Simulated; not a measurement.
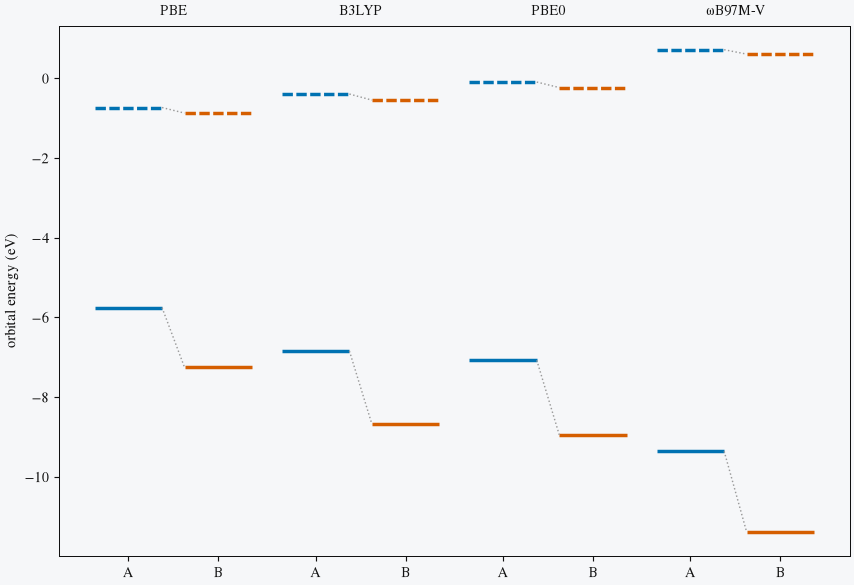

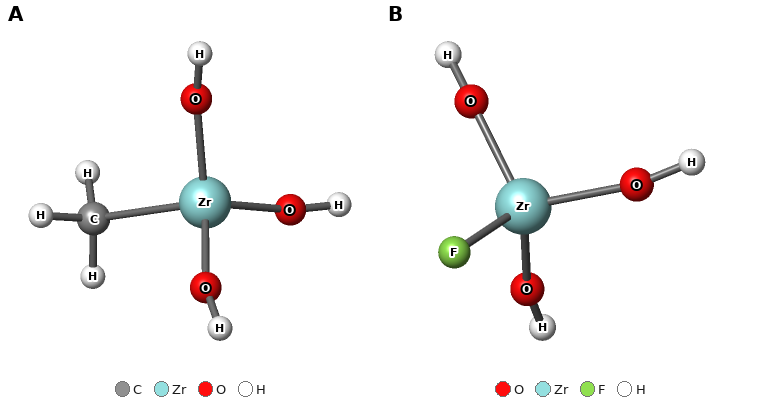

One change: A, CH₆O₃Zr (SMILES [CH3][Zr]([OH])([OH])[OH]), becomes B, ZrH₃O₃F (SMILES [OH][Zr]([OH])([OH])[F]). CH₃ on Zr is replaced by F. HOMO (solid) and LUMO (dashed) computed in def2-TZVPP at PBE0-D4/def2-TZVP geometries, both minima by their frequencies, gas phase. Empty levels above zero depend strongly on the basis.

What does the change do to HOMO and LUMO?

Answer. PBE: the HOMO falls by 1.50 eV, the LUMO falls by 0.14 eV, and the separation goes from 5.02 to 6.38 eV. B3LYP: the HOMO falls by 1.84 eV, the LUMO falls by 0.15 eV, and the separation goes from 6.45 to 8.13 eV. PBE0: the HOMO falls by 1.87 eV, the LUMO falls by 0.14 eV, and the separation goes from 6.98 to 8.72 eV. ωB97M-V: the HOMO falls by 2.03 eV, the LUMO falls by 0.11 eV, and the separation goes from 10.08 to 11.99 eV.

Do the functionals agree on the effect?

Answer. They agree on the direction for both levels; the HOMO shift lies between −2.03 and −1.50 eV and the LUMO shift between −0.15 and −0.11 eV, while the separations themselves differ by up to 5.6 eV between functionals.

Known limits of this run: core potentials past krypton.
